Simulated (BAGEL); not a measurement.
**RI-MP2/aug-cc-pVDZ (density fitting with qzvpp-jkfit) run of CH5AlO (SMILES [CH3][AlH][OH])**

Aim: the energy change on altering one bond length of CH5AlO at RI-MP2/aug-cc-pVDZ (density fitting with qzvpp-jkfit), from 2 runs. 

Program for the calculation: BAGEL 1.2.2.

27 further runs of the same task are left out: 2 that didn't finish, 25 set aside as unsound or not needed.

## 1. The structure to begin with

CH5AlO: 8 atoms, total charge 0, spin state singlet. As SMILES, `[CH3][AlH][OH]`. Geometry: relaxed at PBE0-D4/def2-TZVP. This is one conformer, not always the lowest.

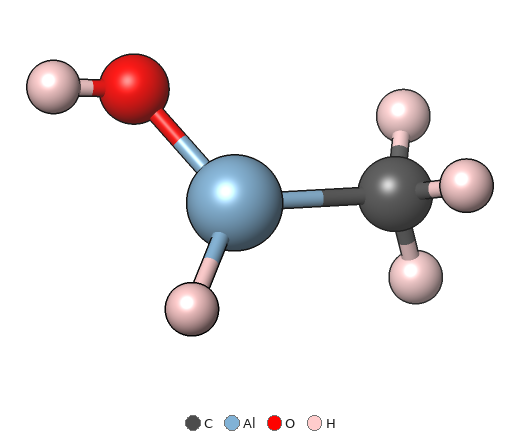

Viewed from a chosen angle; carbon dark grey, aluminium light blue, oxygen red, hydrogen pink.

## 2. A single-point energy at RI-MP2/aug-cc-pVDZ (density fitting with qzvpp-jkfit)

File mp2.json:

```json
{ "bagel": [

{
  "title": "molecule",
  "basis": "aug-cc-pvdz.json",
  "df_basis": "qzvpp-jkfit",
  "angstrom": true,
  "geometry": [
    { "atom": "C", "xyz": [   -0.777900,    0.982200,   -0.070900 ] },
    { "atom": "Al", "xyz": [    0.579700,   -0.394200,   -0.239900 ] },
    { "atom": "O", "xyz": [    0.544600,   -1.676400,    0.876800 ] },
    { "atom": "H", "xyz": [   -0.325100,    1.954500,    0.149300 ] },
    { "atom": "H", "xyz": [   -1.491400,    0.755400,    0.724300 ] },
    { "atom": "H", "xyz": [   -1.335700,    1.105000,   -1.004800 ] },
    { "atom": "H", "xyz": [    1.716800,   -0.394500,   -1.350200 ] },
    { "atom": "H", "xyz": [    1.181200,   -2.389100,    0.859500 ] }
  ]
},
{
  "title": "hf",
  "charge": 0
},
{
  "title": "mp2",
  "charge": 0,
  "ncore": 7
}

]}
```

The basis set aug-cc-pVDZ is read from a file made from the Basis Set Exchange's data (not shown).

The run is started by

```
$ BAGEL_NUM_THREADS=1 BAGEL mp2.json > mp2.out
```

Standard output:

```text
* using 1 threads per process

  ===============================================================
  ===============================================================

  *** Geometry ***

  { "atom" : "C", "xyz" : [     -1.470018,      1.856089,     -0.133982 ] },
  { "atom" : "Al", "xyz" : [      1.095474,     -0.744930,     -0.453345 ] },
  { "atom" : "O", "xyz" : [      1.029145,     -3.167937,      1.656912 ] },
  { "atom" : "H", "xyz" : [     -0.614350,      3.693470,      0.282136 ] },
  { "atom" : "H", "xyz" : [     -2.818338,      1.427499,      1.368729 ] },
  { "atom" : "H", "xyz" : [     -2.524107,      2.088147,     -1.898797 ] },
  { "atom" : "H", "xyz" : [      3.244282,     -0.745497,     -2.551508 ] },
  { "atom" : "H", "xyz" : [      2.232144,     -4.514745,      1.624220 ] },

  Number of auxiliary basis functions:      370

  Since a DF basis is specified, we compute 2- and 3-index integrals:
    o Being stored without compression. Storage requirement is 0.041 GB

  Number of basis functions:      118
  Number of electrons      :       32

    * METHOD: MOLECULE                             0.18

  *** RHF ***

  === Nuclear Repulsion ===
    98.9765195895

      * DIIS with orbital gradients will be used.

  === RHF iteration (aug-cc-pvdz.json) ===
      0       -357.18506932          0.02350473           0.05
      1       -357.44934142          0.01734287           0.05
      2       -357.62592898          0.00233350           0.05
      3       -357.62877361          0.00105677           0.05
      4       -357.62956424          0.00016245           0.05
      5       -357.62958448          0.00002565           0.05
      6       -357.62958508          0.00000526           0.05
      7       -357.62958510          0.00000116           0.05
      8       -357.62958511          0.00000030           0.05
      9       -357.62958511          0.00000010           0.05
     10       -357.62958511          0.00000004           0.05
     11       -357.62958511          0.00000001           0.05
     12       -357.62958511          0.00000000           0.05
    * SCF iteration converged.

    * Permanent dipole moment:
           (   -0.218392,    -0.006912,     0.217849) a.u.

    * METHOD: HF                                   0.82

  *** RHF ***

  === Nuclear Repulsion ===
    98.9765195895

      * DIIS with orbital gradients will be used.

  === RHF iteration (aug-cc-pvdz.json) ===
      0       -357.62958511          0.00000000           0.05
    * SCF iteration converged.

    * Permanent dipole moment:
           (   -0.218391,    -0.006912,     0.217849) a.u.

  === DF-MP2 calculation ===

    * freezing 7 orbitals
    * 3-index integral transformation done
    * assembly done

      MP2 correlation energy:   -0.4295354593      0.04

      MP2 total energy:       -358.0591205653

    * METHOD: MP2                                  0.16

  ===============================================================
```

Run time: 1.3 s. Hardware: 1 thread of Arm Neoverse V1, shared host; peak memory 0.12 GiB.

## 3. The distorted shape

File job.json:

```json
{ "bagel" : [

{
  "title" : "molecule",
  "basis" : "aug-cc-pvdz.json",
  "df_basis" : "qzvpp-jkfit",
  "angstrom" : true,
  "geometry" : [
    { "atom" : "C", "xyz" : [      -0.845830,       0.836333,      -0.103935 ] },
    { "atom" : "Al", "xyz" : [       0.511770,      -0.540067,      -0.272935 ] },
    { "atom" : "O", "xyz" : [       0.476670,      -1.822267,       0.843765 ] },
    { "atom" : "H", "xyz" : [      -0.325100,       1.954500,       0.149300 ] },
    { "atom" : "H", "xyz" : [      -1.559330,       0.609533,       0.691265 ] },
    { "atom" : "H", "xyz" : [      -1.403630,       0.959133,      -1.037835 ] },
    { "atom" : "H", "xyz" : [       1.648870,      -0.540367,      -1.383235 ] },
    { "atom" : "H", "xyz" : [       1.113270,      -2.534967,       0.826465 ] }
  ]
},

{
  "title" : "hf"
},

{
  "title" : "mp2",
  "ncore" : 7
}

]}
```

The basis set aug-cc-pVDZ is read from a file made from the Basis Set Exchange's data (not shown).

The run is started by

```
$ BAGEL_NUM_THREADS=1 BAGEL job.json > job.out
```

Standard output:

```text
* using 1 threads per process

  ===============================================================
  ===============================================================

  *** Geometry ***

  { "atom" : "C", "xyz" : [     -1.598387,      1.580440,     -0.196409 ] },
  { "atom" : "Al", "xyz" : [      0.967105,     -1.020579,     -0.515772 ] },
  { "atom" : "O", "xyz" : [      0.900776,     -3.443586,      1.594485 ] },
  { "atom" : "H", "xyz" : [     -0.614350,      3.693470,      0.282136 ] },
  { "atom" : "H", "xyz" : [     -2.946707,      1.151850,      1.306302 ] },
  { "atom" : "H", "xyz" : [     -2.652476,      1.812499,     -1.961224 ] },
  { "atom" : "H", "xyz" : [      3.115913,     -1.021146,     -2.613935 ] },
  { "atom" : "H", "xyz" : [      2.103775,     -4.790393,      1.561793 ] },

  Number of auxiliary basis functions:      370

  Since a DF basis is specified, we compute 2- and 3-index integrals:
    o Being stored without compression. Storage requirement is 0.041 GB

  Number of basis functions:      118
  Number of electrons      :       32

    * METHOD: MOLECULE                             0.18

  *** RHF ***

  === Nuclear Repulsion ===
    98.3961861291

      * DIIS with orbital gradients will be used.

  === RHF iteration (aug-cc-pvdz.json) ===
      0       -357.17798625          0.02303893           0.05
      1       -357.43325616          0.01742946           0.05
      2       -357.61319190          0.00229984           0.05
      3       -357.61603635          0.00105168           0.05
      4       -357.61682088          0.00016949           0.05
      5       -357.61684359          0.00002738           0.05
      6       -357.61684434          0.00000576           0.05
      7       -357.61684437          0.00000139           0.05
      8       -357.61684438          0.00000039           0.05
      9       -357.61684438          0.00000014           0.05
     10       -357.61684438          0.00000004           0.05
     11       -357.61684438          0.00000001           0.05
     12       -357.61684438          0.00000000           0.05
    * SCF iteration converged.

    * Permanent dipole moment:
           (   -0.194924,     0.051008,     0.230200) a.u.

    * METHOD: HF                                   0.86

  *** RHF ***

  === Nuclear Repulsion ===
    98.3961861291

      * DIIS with orbital gradients will be used.

  === RHF iteration (aug-cc-pvdz.json) ===
      0       -357.61684438          0.00000000           0.05
    * SCF iteration converged.

    * Permanent dipole moment:
           (   -0.194924,     0.051008,     0.230200) a.u.

  === DF-MP2 calculation ===

    * freezing 7 orbitals
    * 3-index integral transformation done
    * assembly done

      MP2 correlation energy:   -0.4313180435      0.04

      MP2 total energy:       -358.0481624194

    * METHOD: MP2                                  0.16

  ===============================================================
```

It took 1.4 s on 1 thread of Arm Neoverse V1, shared host; peak memory 0.12 GiB.

## 4. Results

Level: RI-MP2/aug-cc-pVDZ (density fitting with qzvpp-jkfit), 7 core orbitals frozen.

| quantity | value |
| --- | --- |
| first shape: total energy | -358.05912 Eh |
| first shape: correlation energy (7 core orbitals frozen) | -429.5 mEh |
| distorted shape: total energy | -358.04816 Eh |
| distorted shape: correlation energy (7 core orbitals frozen) | -431.3 mEh |
| energy change with the C1–H4 bond stretched from 1.095 to 1.259 Å | 0.298 eV |

In words: With the C1–H4 bond stretched from 1.095 to 1.259 Å the energy rises by 0.30 eV (28.8 kJ/mol). The first shape isn't relaxed at this level, so the change isn't measured from a minimum.
